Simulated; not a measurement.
# States layer by layer in five layers of TiO₂(110)

The density of states of five layers of TiO₂(110), projected onto the atoms of each layer (PBEsol, 10 × 4 k-points in the plane). Symbols along the top name the layers, the dashed line is the valence edge. The brightest or darkest 1 % of values share one colour.

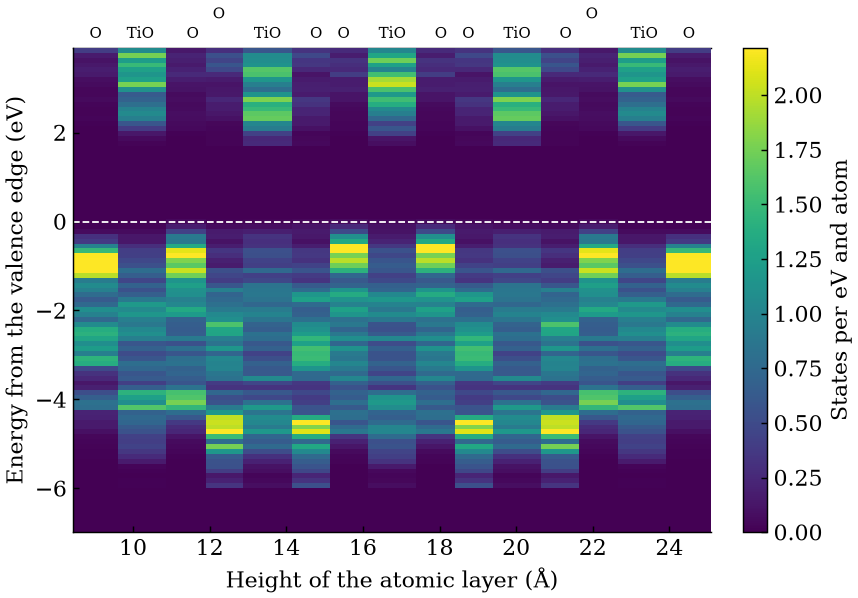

On this mesh of k-points the gap is 1.68 eV, and no layer has states in it. In the top 1 eV of the valence band the O layers at 15.5 and 18.0 Å have the most states per atom (1.34 per eV), in the lowest 1 eV of the conduction band the TiO layers at 13.5 and 20.0 Å (0.91). Only some of the empty bands were computed, so the map stops below the last of them and may lack states near its top.

Cost of the run (relaxation of atoms and DOS, PBEsol, TiO2, 30 atoms, k-mesh 10×4×1, cutoff 420 eV): 21 min of wall time on 4 threads of Arm Neoverse N1, shared host.
